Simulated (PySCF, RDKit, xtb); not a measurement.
# C2H6ClSi+: a search for the lowest isomer, part 2 of 4

Task: start from the formula C2H6ClSi+ (charge +1), draw up candidate structures, narrow them down in stages, and characterise the one that lies lowest at 298.15 K.

xtb, the unnamed code and PySCF; isolated molecules. Earlier steps stand in the parts before.

## 6. Relaxing the best candidates

3 candidates are relaxed at B3LYP-D3(BJ)/def2-SVP (chosen among the lowest in one piece). The first, c296a:

File run.py:

```python
from pyscf import gto, dft
from pyscf.geomopt.geometric_solver import kernel as optimise

mol = gto.M(
    atom='''
C      0.008213     1.787025     0.614676
C     -2.569028     0.218637     1.867807
Cl     0.371156    -1.312544     1.739135
Si    -0.752638     0.256593     1.393189
H      0.297388     2.517097     1.372190
H     -0.682851     2.295470    -0.058825
H      0.908326     1.542110     0.047433
H     -2.945541    -0.804308     1.932183
H     -3.193554     0.761231     1.156686
H     -2.733223     0.681485     2.842376
''',
    max_memory=3720,
    verbose=3,
    basis='def2-svp',
    charge=1,
)

ks = dft.RKS(mol)
ks.xc = 'b3lyp'
ks = ks.density_fit(auxbasis='def2-universal-jkfit')
ks.conv_tol = 1e-09
ks.disp = 'd3bj'
ks.max_cycle = 100
ks.grids.level = 3
converged, mol_eq = optimise(ks, maxsteps=120, convergence_set='GAU')
print('converged:', converged)
print(mol_eq.tostring())

ks.reset(mol_eq)
mol = mol_eq
ks.kernel()
if not ks.converged:
    ks = ks.newton().run(ks.mo_coeff, ks.mo_occ)
e_tot = ks.e_tot
print('E(%s) = %.9f' % ('B3LYP', e_tot))
```

Launch:

```console
$ OMP_NUM_THREADS=2 python run.py
```

Log:

```text
#|     Arguments passed to driver run_optimizer():      |#
convergence_set           GAU
maxiter                   120
----------------------------------------------------------
Custom engine selected.
Bonds will be generated from interatomic distances less than 1.20 times sum of covalent radii
30 internal coordinates being used (instead of 30 Cartesians)
Internal coordinate system (atoms numbered from 1):
Distance 1-4
Distance 1-5
Distance 1-6
Distance 1-7
Distance 2-4
Distance 2-8
Distance 2-9
Distance 2-10
Distance 3-4
Angle 4-1-5
Angle 4-1-6
Angle 4-1-7
Angle 5-1-6
Angle 5-1-7
Angle 6-1-7
Angle 4-2-8
Angle 4-2-9
Angle 4-2-10
Angle 8-2-9
Angle 8-2-10
Angle 9-2-10
Angle 1-4-3
Angle 2-4-3
Out-of-Plane 4-1-2-3
Dihedral 5-1-4-2
Dihedral 5-1-4-3
Dihedral 6-1-4-2
Dihedral 6-1-4-3
Dihedral 7-1-4-2
Dihedral 7-1-4-3
Dihedral 8-2-4-1
Dihedral 8-2-4-3
Dihedral 9-2-4-1
Dihedral 9-2-4-3
Dihedral 10-2-4-1
Dihedral 10-2-4-3
Translation-X 1-10
Translation-Y 1-10
Translation-Z 1-10
Rotation-A 1-10
Rotation-B 1-10
Rotation-C 1-10
> ===== Optimization Info: ====
> Job type: Energy minimization
> Maximum number of optimization cycles: 120
> Initial / maximum trust radius (Angstrom): 0.100 / 0.300
> Convergence Criteria:
> Will converge when all 5 criteria are reached:
>  |Delta-E| < 1.00e-06
>  RMS-Grad  < 3.00e-04
>  Max-Grad  < 4.50e-04
>  RMS-Disp  < 1.20e-03
>  Max-Disp  < 1.80e-03
> === End Optimization Info ===

Geometry optimization cycle 1
Cartesian coordinates (Angstrom)
 Atom        New coordinates             dX        dY        dZ
   C   0.008213   1.787025   0.614676    0.000000  0.000000  0.000000
   C  -2.569028   0.218637   1.867807    0.000000  0.000000  0.000000
  Cl   0.371156  -1.312544   1.739135    0.000000  0.000000  0.000000
  Si  -0.752638   0.256593   1.393189    0.000000  0.000000  0.000000
   H   0.297388   2.517097   1.372190    0.000000  0.000000  0.000000
   H  -0.682851   2.295470  -0.058825    0.000000  0.000000  0.000000
   H   0.908326   1.542110   0.047433   -0.000000  0.000000 -0.000000
   H  -2.945541  -0.804308   1.932183    0.000000  0.000000  0.000000
   H  -3.193554   0.761231   1.156686    0.000000  0.000000  0.000000
   H  -2.733223   0.681485   2.842376    0.000000  0.000000  0.000000

WARN: Mole.unit (angstrom) is changed to Bohr

converged SCF energy = -829.042134105044
--------------- DFRKS_Scanner gradients ---------------
         x                y                z
0 C     0.0013443288     0.0176093716    -0.0014822403
1 C    -0.0144851797     0.0080084919     0.0060544091
2 Cl    -0.0093270341     0.0130002758    -0.0028999073
3 Si     0.0237527119    -0.0341253130     0.0064287364
4 H    -0.0012949079    -0.0039046209    -0.0104337442
5 H     0.0094607337    -0.0005122827     0.0031450308
6 H    -0.0061100071     0.0038705758     0.0018664241
7 H    -0.0003373730     0.0072226090    -0.0009760517
8 H    -0.0000371332    -0.0061272122     0.0076941845
9 H    -0.0029657361    -0.0050265266    -0.0093779318
----------------------------------------------
cycle 1: E = -829.042134105  dE = -829.042  norm(grad) = 0.056678
Step    0 : Gradient = 1.792e-02/4.207e-02 (rms/max) Energy = -829.0421341050
Hessian Eigenvalues: 2.30000e-02 2.30000e-02 2.52919e-02 ... 3.47051e-01 3.47285e-01 3.94991e-01

Geometry optimization cycle 2
Cartesian coordinates (Angstrom)
 Atom        New coordinates             dX        dY        dZ
   C   0.008161   1.779148   0.611604   -0.000052 -0.007877 -0.003072
   C  -2.564777   0.213240   1.862927    0.004251 -0.005397 -0.004880
  Cl   0.334737  -1.260801   1.727848   -0.036419  0.051743 -0.011287
  Si  -0.802771   0.323923   1.373714   -0.050133  0.067330 -0.019475
   H   0.295796   2.495034   1.404967   -0.001592 -0.022063  0.032777
   H  -0.694100   2.290184  -0.068609   -0.011249 -0.005286 -0.009784
   H   0.919843   1.489843   0.063740    0.011517 -0.052267  0.016307
   H  -2.898469  -0.834987   1.931493    0.047072 -0.030679 -0.000690
   H  -3.192689   0.762508   1.141075    0.000865  0.001277 -0.015611
   H  -2.697527   0.683078   2.856089    0.035696  0.001593  0.013713
converged SCF energy = -829.046137766571
--------------- DFRKS_Scanner gradients ---------------
         x                y                z
0 C     0.0003887764     0.0005080383     0.0020754214
1 C     0.0006835912     0.0007633134     0.0017845943
2 Cl    -0.0048660717     0.0066652351    -0.0016577412
3 Si     0.0039289411    -0.0056882123     0.0009561179
4 H     0.0005121496     0.0000540094    -0.0004793560
5 H    -0.0000307168    -0.0006268148    -0.0006760433
6 H     0.0006125339     0.0001831860    -0.0010243480
7 H    -0.0009082545    -0.0007346116    -0.0002590471
8 H     0.0000805839    -0.0005743682    -0.0007041319
9 H    -0.0004036190    -0.0005415781     0.0000107116
----------------------------------------------
cycle 2: E = -829.046137767  dE = -0.00400366  norm(grad) = 0.0115773
Step    1 : Displace = 4.638e-02/8.625e-02 (rms/max) Trust = 1.000e-01 (=) Grad = 3.661e-03/8.417e-03 (rms/max) E (change) = -829.0461377666 (-4.004e-03) Quality = 1.049
Hessian Eigenvalues: 2.29980e-02 2.30000e-02 2.52730e-02 ... 3.47204e-01 3.48077e-01 3.91422e-01

Geometry optimization cycle 3
Cartesian coordinates (Angstrom)
 Atom        New coordinates             dX        dY        dZ
   C  -0.005364   1.773335   0.612318   -0.013525 -0.005813  0.000714
   C  -2.556197   0.220375   1.853357    0.008580  0.007135 -0.009570
  Cl   0.351063  -1.281591   1.734277    0.016326 -0.020791  0.006429
  Si  -0.796003   0.309766   1.369423    0.006768 -0.014157 -0.004291
   H   0.270163   2.483742   1.416259   -0.025633 -0.011292  0.011292
   H  -0.714125   2.285517  -0.060839   -0.020025 -0.004666  0.007770
   H   0.910896   1.495069   0.068463   -0.008947  0.005226  0.004723
   H  -2.896655  -0.823918   1.931468    0.001814  0.011069 -0.000024
   H  -3.179318   0.777464   1.132762    0.013371  0.014956 -0.008314
   H  -2.676028   0.700434   2.844394    0.021499  0.017357 -0.011695
converged SCF energy = -829.046330236859
--------------- DFRKS_Scanner gradients ---------------
         x                y                z
0 C    -0.0008550822    -0.0000751288     0.0013346703
1 C     0.0010320362     0.0011048493     0.0003428847
2 Cl    -0.0010359139     0.0013486065    -0.0004326548
3 Si     0.0011452781    -0.0016261358     0.0003046974
4 H     0.0001462353     0.0002221336     0.0000282133
5 H    -0.0003657674     0.0000199035    -0.0005163814
6 H     0.0000750518    -0.0006103623    -0.0002991135
7 H     0.0002612106    -0.0004835289    -0.0003766033
8 H    -0.0002339228     0.0000915619    -0.0005622606
9 H    -0.0001690933     0.0000211512     0.0001986744
----------------------------------------------
cycle 3: E = -829.046330237  dE = -0.00019247  norm(grad) = 0.00372572
Step    2 : Displace = 2.112e-02/3.022e-02 (rms/max) Trust = 1.414e-01 (+) Grad = 1.178e-03/2.012e-03 (rms/max) E (change) = -829.0463302369 (-1.925e-04) Quality = 1.029
Hessian Eigenvalues: 2.29403e-02 2.30000e-02 2.43770e-02 ... 3.47757e-01 3.51678e-01 3.76600e-01

Geometry optimization cycle 4
Cartesian coordinates (Angstrom)
 Atom        New coordinates             dX        dY        dZ
   C  -0.001838   1.774112   0.607508    0.003526  0.000777 -0.004810
   C  -2.560238   0.215980   1.852545   -0.004041 -0.004394 -0.000812
  Cl   0.351566  -1.280765   1.735263    0.000503  0.000826  0.000986
  Si  -0.800219   0.311469   1.362569   -0.004216  0.001703 -0.006854
   H   0.268569   2.479714   1.417268   -0.001594 -0.004028  0.001010
   H  -0.706279   2.292158  -0.064391    0.007845  0.006641 -0.003552
   H   0.918226   1.500075   0.069478    0.007330  0.005006  0.001015
   H  -2.900922  -0.826844   1.938537   -0.004267 -0.002926  0.007069
   H  -3.188233   0.773133   1.137424   -0.008915 -0.004331  0.004662
   H  -2.672160   0.699541   2.842688    0.003867 -0.000893 -0.001706
converged SCF energy = -829.046371444848
--------------- DFRKS_Scanner gradients ---------------
         x                y                z
0 C     0.0000500043    -0.0000053753     0.0002506556
1 C     0.0001366975     0.0000494644     0.0001818018
2 Cl     0.0001535618    -0.0002771113    -0.0000205043
3 Si    -0.0001957864     0.0003630695     0.0000543318
4 H     0.0000487051     0.0000675792    -0.0001375155
5 H    -0.0001207778    -0.0000670813    -0.0000358113
6 H    -0.0000602804    -0.0001035359    -0.0000288852
7 H     0.0000695346    -0.0000134390    -0.0000918524
8 H     0.0000568544     0.0000475746    -0.0001159166
9 H    -0.0001399288    -0.0000467655    -0.0000362652
----------------------------------------------
cycle 4: E = -829.046371445  dE = -4.1208e-05  norm(grad) = 0.000714362
Step    3 : Displace = 7.569e-03/1.096e-02 (rms/max) Trust = 2.000e-01 (+) Grad = 2.259e-04/4.161e-04 (rms/max) E (change) = -829.0463714448 (-4.121e-05) Quality = 1.164
Hessian Eigenvalues: 2.05408e-02 2.30000e-02 2.32395e-02 ... 3.48144e-01 3.60962e-01 3.69965e-01

Geometry optimization cycle 5
Cartesian coordinates (Angstrom)
 Atom        New coordinates             dX        dY        dZ
   C  -0.001816   1.773840   0.605703    0.000022 -0.000271 -0.001805
   C  -2.560858   0.214721   1.851269   -0.000620 -0.001259 -0.001276
  Cl   0.352159  -1.280532   1.735593    0.000594  0.000233  0.000330
  Si  -0.801320   0.309810   1.357914   -0.001101 -0.001659 -0.004655
   H   0.265108   2.476166   1.419622   -0.003461 -0.003548  0.002354
   H  -0.703947   2.294813  -0.066054    0.002332  0.002655 -0.001663
   H   0.920704   1.502919   0.070465    0.002478  0.002844  0.000987
   H  -2.902405  -0.827358   1.941845   -0.001483 -0.000514  0.003308
   H  -3.191732   0.771463   1.138631   -0.003500 -0.001670  0.001207
   H  -2.667229   0.700708   2.840960    0.004931  0.001166 -0.001728
converged SCF energy = -829.046377480076
--------------- DFRKS_Scanner gradients ---------------
         x                y                z
0 C     0.0001220736     0.0000465158     0.0000075506
1 C    -0.0000590379    -0.0000643016     0.0000885799
2 Cl     0.0002686616    -0.0003984772     0.0000629272
3 Si    -0.0002540095     0.0004180426     0.0000049818
4 H     0.0000188577     0.0000318246    -0.0001113373
5 H    -0.0000447540    -0.0000323619     0.0000418358
6 H    -0.0000347535    -0.0000155267     0.0000048773
7 H     0.0000168721     0.0000244064    -0.0000229164
8 H     0.0000591471     0.0000396837    -0.0000069572
9 H    -0.0000946962    -0.0000344307    -0.0000519706
----------------------------------------------
cycle 5: E = -829.04637748  dE = -6.03523e-06  norm(grad) = 0.000739078
Step    4 : Displace = 3.867e-03/5.415e-03 (rms/max) Trust = 2.828e-01 (+) Grad = 2.337e-04/4.892e-04 (rms/max) E (change) = -829.0463774801 (-6.035e-06) Quality = 1.402
Hessian Eigenvalues: 1.20647e-02 2.30000e-02 2.33567e-02 ... 3.47170e-01 3.61736e-01 3.80248e-01

Geometry optimization cycle 6
Cartesian coordinates (Angstrom)
 Atom        New coordinates             dX        dY        dZ
   C  -0.002501   1.773294   0.604278   -0.000685 -0.000546 -0.001425
   C  -2.560761   0.213661   1.849721    0.000097 -0.001060 -0.001548
  Cl   0.352454  -1.280069   1.734916    0.000295  0.000464 -0.000678
  Si  -0.802227   0.307572   1.352793   -0.000907 -0.002238 -0.005121
   H   0.260697   2.472097   1.422673   -0.004410 -0.004069  0.003050
   H  -0.702227   2.296902  -0.067788    0.001720  0.002089 -0.001735
   H   0.922539   1.505573   0.071815    0.001835  0.002654  0.001350
   H  -2.903018  -0.827756   1.944965   -0.000613 -0.000398  0.003120
   H  -3.194739   0.769446   1.139229   -0.003007 -0.002017  0.000598
   H  -2.661186   0.702224   2.838951    0.006043  0.001516 -0.002009
converged SCF energy = -829.04638036848
--------------- DFRKS_Scanner gradients ---------------
         x                y                z
0 C     0.0000574598     0.0000247778    -0.0000783988
1 C    -0.0000772690    -0.0000544089    -0.0000069423
2 Cl     0.0001267551    -0.0001595988     0.0000688744
3 Si    -0.0001097518     0.0001678244    -0.0000128421
4 H     0.0000040280    -0.0000044324    -0.0000296072
5 H     0.0000045482    -0.0000007668     0.0000444503
6 H    -0.0000073167     0.0000154491     0.0000094822
7 H    -0.0000091731     0.0000210541     0.0000064124
8 H     0.0000264462     0.0000200455     0.0000331136
9 H    -0.0000173686    -0.0000137130    -0.0000194626
----------------------------------------------
cycle 6: E = -829.046380368  dE = -2.8884e-06  norm(grad) = 0.000335597
Step    5 : Displace = 4.081e-03/6.584e-03 (rms/max) Trust = 3.000e-01 (+) Grad = 1.061e-04/2.151e-04 (rms/max) E (change) = -829.0463803685 (-2.888e-06) Quality = 1.086
Hessian Eigenvalues: 1.07669e-02 2.30000e-02 2.38883e-02 ... 3.47168e-01 3.56494e-01 3.74437e-01

Geometry optimization cycle 7
Cartesian coordinates (Angstrom)
 Atom        New coordinates             dX        dY        dZ
   C  -0.002884   1.773138   0.604156   -0.000383 -0.000155 -0.000122
   C  -2.560432   0.213307   1.849353    0.000329 -0.000354 -0.000368
  Cl   0.352468  -1.280264   1.733602    0.000014 -0.000196 -0.001314
  Si  -0.802245   0.306854   1.351624   -0.000017 -0.000718 -0.001169
   H   0.259426   2.471354   1.423401   -0.001271 -0.000742  0.000729
   H  -0.702180   2.296977  -0.068213    0.000048  0.000075 -0.000425
   H   0.922689   1.506134   0.072221    0.000150  0.000560  0.000405
   H  -2.902664  -0.828048   1.945578    0.000355 -0.000291  0.000613
   H  -3.195100   0.768539   1.139015   -0.000361 -0.000906 -0.000214
   H  -2.659806   0.702520   2.838420    0.001380  0.000296 -0.000531
converged SCF energy = -829.046380613236
--------------- DFRKS_Scanner gradients ---------------
         x                y                z
0 C     0.0000007926     0.0000012975    -0.0000426090
1 C    -0.0000266504    -0.0000093806    -0.0000250685
2 Cl     0.0000220283    -0.0000077916     0.0000437724
3 Si    -0.0000133342     0.0000219196     0.0000016840
4 H     0.0000091374    -0.0000085975     0.0000008420
5 H     0.0000059515     0.0000051957     0.0000174404
6 H    -0.0000014074     0.0000042252    -0.0000006052
7 H    -0.0000074402     0.0000072071    -0.0000011301
8 H     0.0000058497     0.0000111249     0.0000174830
9 H     0.0000035339    -0.0000088450     0.0000033144
----------------------------------------------
cycle 7: E = -829.046380613  dE = -2.44757e-07  norm(grad) = 8.71e-05
Step    6 : Displace = 9.361e-04/1.588e-03 (rms/max) Trust = 3.000e-01 (=) Grad = 2.754e-05/4.962e-05 (rms/max) E (change) = -829.0463806132 (-2.448e-07) Quality = 0.960
Hessian Eigenvalues: 1.07669e-02 2.30000e-02 2.38883e-02 ... 3.47168e-01 3.56494e-01 3.74437e-01
Converged! =D

converged: True
C          -0.00288432        1.77313828        0.60415634
C          -2.56043194        0.21330711        1.84935347
Cl          0.35246773       -1.28026421        1.73360211
Si         -0.80224454        0.30685408        1.35162439
H           0.25942588        2.47135449        1.42340144
H          -0.70217973        2.29697708       -0.06821306
H           0.92268870        1.50613368        0.07222078
H          -2.90266362       -0.82804751        1.94557843
H          -3.19510041        0.76853947        1.13901487
H          -2.65980561        0.70252002        2.83842011
converged SCF energy = -829.046380613384
E(B3LYP) = -829.046380613
```

It took 89 s on 2 threads of Intel Xeon at 2.50GHz (Skylake/Cascade Lake), shared host; peak memory 0.93 GiB.

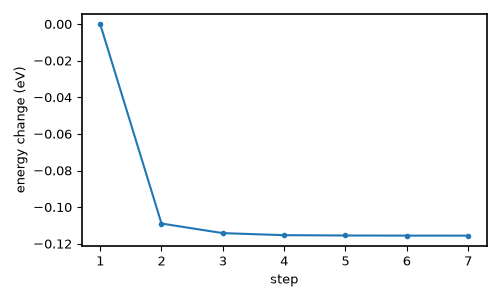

Energy along the run, all evaluated steps.

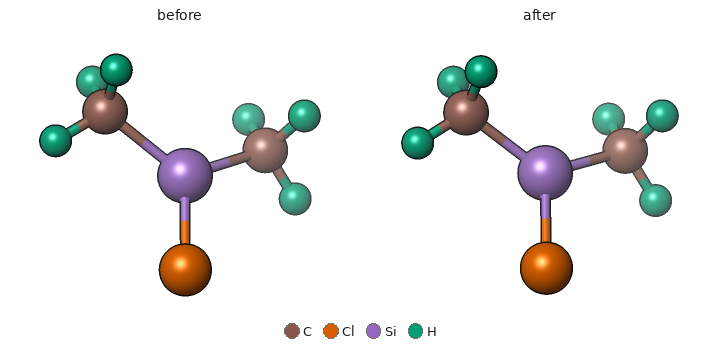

Before and after, at one scale.

After the run. Bond lengths: C1–Si4 1.830 Å, C2–Si4 1.830 Å, Cl3–Si4 2.000 Å, C1–H5 1.108 Å, C1–H6 1.102 Å, C1–H7 1.100 Å, C2–H8 1.100 Å, C2–H9 1.103 Å, C2–H10 1.108 Å. Some angles: C1–Si4–C2 124.9°, C1–Si4–Cl3 117.5°, C2–Si4–Cl3 117.5°, Si4–C1–H5 107.8°, Si4–C1–H6 110.7°, Si4–C1–H7 111.7°, Si4–C2–H8 111.8°, Si4–C2–H9 110.6°, Si4–C2–H10 107.8°, H5–C1–H6 107.6°.

## 7. The relaxed candidates

```tsv
label	spin	r2SCAN-D4/def2-SVP (kcal/mol)	B3LYP-D3(BJ)/def2-SVP, relaxed (kcal/mol)	time
c296a	singlet	0.0	0.0	89 s
c647a	singlet	23.8	21.3	6.4 min
c608b	singlet	43.6	41.4	1.8 min
```

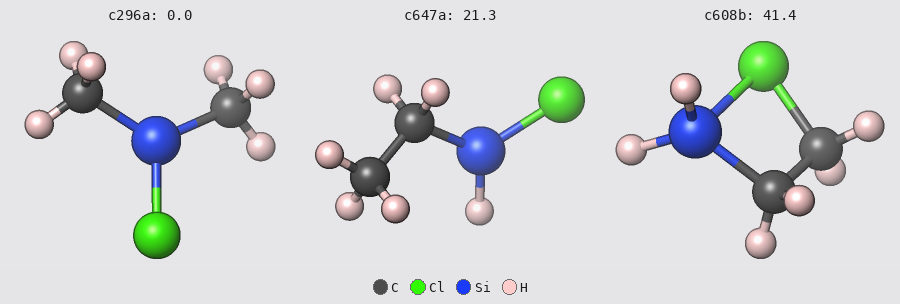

The relaxed structures, with energies at B3LYP-D3(BJ)/def2-SVP in kcal/mol.

## 8. Are they minima? Harmonic frequencies

The lowest few go on as finalists. In this search the thermal terms come from GFN2-xTB at its own nearest minimum. The first, c296a:

File start.xyz:

```xyz
10
c296a
C     -0.002884     1.773138     0.604156
C     -2.560432     0.213307     1.849353
Cl     0.352468    -1.280264     1.733602
Si    -0.802245     0.306854     1.351624
H      0.259426     2.471354     1.423401
H     -0.702180     2.296977    -0.068213
H      0.922689     1.506134     0.072221
H     -2.902664    -0.828048     1.945578
H     -3.195100     0.768539     1.139015
H     -2.659806     0.702520     2.838420
```

Launch:

```console
$ xtb start.xyz --gfn 2 --ohess tight --chrg 1
```

Log (excerpt; [...] marks lines left out):

```text
[...]
         ::                     SUMMARY                     ::
         :::::::::::::::::::::::::::::::::::::::::::::::::::::
         :: total energy             -13.221711583567 Eh    ::
         :: gradient norm              0.000590061894 Eh/a0 ::
         :: HOMO-LUMO gap              4.208017767486 eV    ::
         ::.................................................::
         :: SCC energy               -13.361324924825 Eh    ::
         :: -> isotropic ES            0.109823947292 Eh    ::
         :: -> anisotropic ES         -0.021024412303 Eh    ::
         :: -> anisotropic XC         -0.010449718583 Eh    ::
         :: -> dispersion             -0.004946430809 Eh    ::
         :: repulsion energy           0.139613341258 Eh    ::
         :: add. restraining           0.000000000000 Eh    ::
         :: total charge               1.000000000000 e     ::
         :::::::::::::::::::::::::::::::::::::::::::::::::::::
[...]
          | TOTAL ENERGY              -13.221711583573 Eh   |
          | TOTAL ENTHALPY            -13.141156624168 Eh   |
          | TOTAL FREE ENERGY         -13.178935045749 Eh   |
          | GRADIENT NORM               0.000589993250 Eh/α |
[...]
```

## 9. Thermal terms of the finalists

As xtb prints them, at 298.15 K, with its own treatment of low modes:

```tsv
label	SMILES	spin	lowest mode (cm⁻¹)	zero-point (kcal/mol)	G − E (kcal/mol)
c296a	C[Si+](C)Cl	singlet	52i	46.0	26.8
c647a	CC[SiH+]Cl	singlet	29	46.3	27.2
c608b	C1C[Cl+][SiH2]1	singlet	61	44.5	26.1
```

c296a keeps an imaginary mode, so the thermal terms were not taken at a true minimum.

## 10. Energies at the top level

Single points at CCSD(T)/def2-SVP + MP2/def2-TZVPP - MP2/def2-SVP on the refined geometries decide the order.

c296a, CCSD(T)/def2-SVP:

start.xyz, as its differences from that of step 8:

```diff
@@ -1,3 +1,3 @@
 10
-c296a
+
 C     -0.002884     1.773138     0.604156
```

File run.py:

```python
from pyscf import gto, cc

mol = gto.Mole()
mol.atom = 'start.xyz'
mol.basis = 'def2-svp'
mol.spin = 0
mol.verbose = 3
mol.charge = 1
mol.max_memory = 3720
mol.build()

mf = mol.RHF()
mf.conv_tol = 1e-09
mf.max_cycle = 100
mf.kernel()
if not mf.converged:
    mf = mf.newton().run(mf.mo_coeff, mf.mo_occ)

mycc = cc.CCSD(mf, frozen=12)
mycc.kernel()
e_t = mycc.ccsd_t()
energy = mycc.e_tot + e_t
print('E = %.10f Eh' % energy)
```

Launch:

```console
$ OMP_NUM_THREADS=2 python run.py
```

Log:

```text
converged SCF energy = -827.165307534582
E(CCSD) = -827.7171335761047  E_corr = -0.5518260415232203
CCSD(T) correction = -0.0158585424288854
E = -827.7329921185 Eh
```

Wall time 32 s (2 threads of Intel Xeon at 2.50GHz (Skylake/Cascade Lake), shared host); peak memory 0.49 GiB.

## 11. c296a at MP2/def2-TZVPP

start.xyz is that of step 10.

File input.py:

```python
from pyscf import gto, mp

mol = gto.Mole()
mol.atom = 'start.xyz'
mol.charge = 1
mol.verbose = 3
mol.basis = 'def2-tzvpp'
mol.max_memory = 3720
mol.spin = 0
mol.build()

mf = mol.RHF()
mf.max_cycle = 100
mf.conv_tol = 1e-09
mf.kernel()
if not mf.converged:
    mf = mf.newton().run(mf.mo_coeff, mf.mo_occ)

pt = mp.MP2(mf, frozen=12).run()
e_tot = pt.e_tot
print(f'total energy: {e_tot:.8f} hartree')
```

Launch:

```console
$ OMP_NUM_THREADS=2 python input.py
```

Log:

```text
converged SCF energy = -827.519008533006
E(RMP2) = -828.156653757225  E_corr = -0.637645224218828
E(SCS-RMP2) = -828.160080865693  E_corr = -0.641072332687432
total energy: -828.15665376 hartree
```

Run time: 60 s. Hardware: 2 threads of Intel Xeon at 2.50GHz (Skylake/Cascade Lake), shared host; peak memory 3.3 GiB.

(Part 2 of 4 ends here.)
